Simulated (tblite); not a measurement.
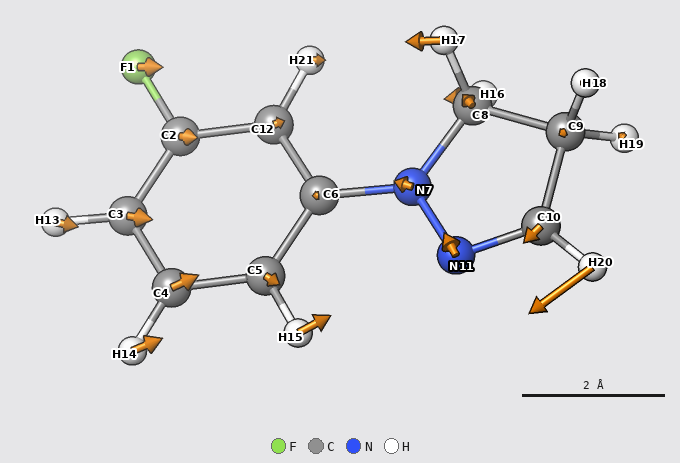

A relaxation of C₉H₉FN₂. The starting structure is drawn; orange arrows show the displacements, 10 times their true length. The two geometries are superimposed by the best rigid fit.

A ball-and-stick model, seen at a tilt.

These are results of GFN2-xTB geometry optimisation, gas phase (tblite), not measurements. 

### What did the optimiser do to the structure, and how much energy did it gain?

The energy falls by 3.59 kcal/mol in 24 geometry steps. H20 moves most after the best rigid fit: 0.11 Å. Largest moves by element: H 0.11 Å, C 0.05 Å, N 0.04 Å, F 0.04 Å. Near-neighbour distances that change, for instance: C5–H15 1.100 → 1.078 Å, C9–C10 1.488 → 1.509 Å, C10–H20 1.093 → 1.072 Å, C10–N11 1.292 → 1.271 Å. Among the angles between lasting bonds that change: N7–N11–C10 106.7° → 110.3°, C4–C5–H15 117.7° → 121.2°, C9–C10–H20 121.3° → 124.8°. The run took 0.18 s on 1 thread of Arm Neoverse V2 (shared host).
